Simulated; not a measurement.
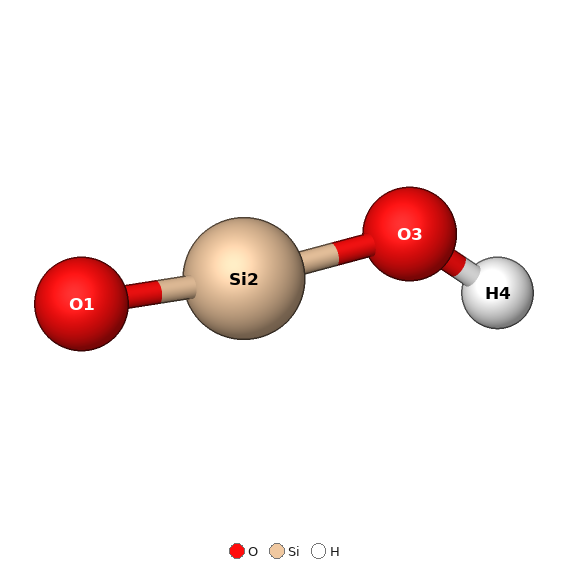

The atoms are numbered. Charge +1, singlet. The computed structure is the end point of a PBE-D4/def2-SVP optimisation. No frequency run is at hand to confirm it as a minimum.

Give the bond lengths.

```
  bond  length (Å)
O1–Si2       1.523
Si2–O3       1.573
 O3–H4       0.986
```

The calculation behind this (4 atoms in its input) took 4 s on 2 threads of Arm Neoverse V2. The host was shared with other jobs. The program was a development build.
